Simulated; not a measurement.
# N on the Si site in Si: how the atoms around it move

N on the Si site in Si, a crystal with space group Fd3̄m: neutral, in a supercell of 216 atoms whose total spin moment was set to 1 μB. The atoms were relaxed with r²SCAN.

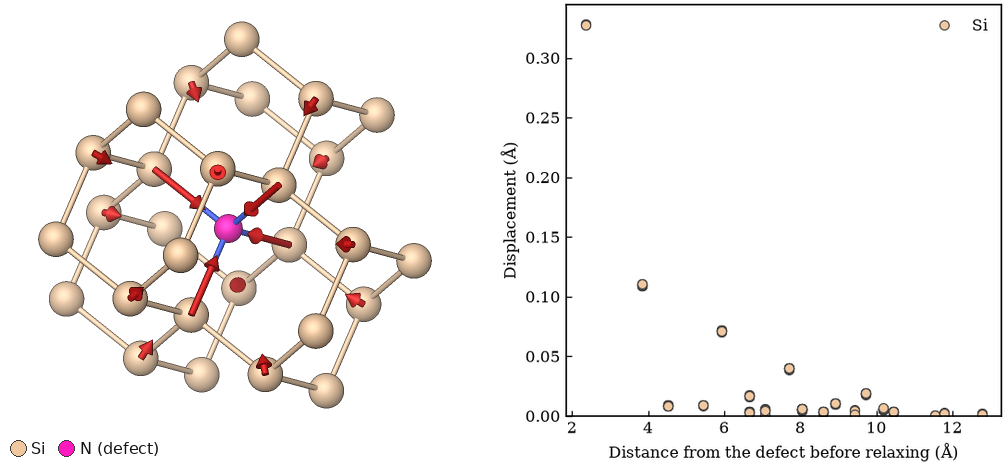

Left: the surroundings of the defect before relaxing, with arrows 5 times as long as the displacements. Right: how far each other atom moves.

The nearest neighbours of the N atom are four Si. Their distance from it shrinks from 2.36 to 2.03 Å on average. The largest displacement of another atom is 0.33 Å; beyond 8.2 Å, half the shortest distance between a defect and its periodic image, no atom moves by more than 0.02 Å.

Cost of the run (relaxation of atoms, r2SCAN, spin-polarised, Si215N, 216 atoms, k-mesh 1×1×1, cutoff 500 eV): 27 s of wall time on 1 × NVIDIA GB200 with 12 threads of Arm Neoverse V2, shared host.
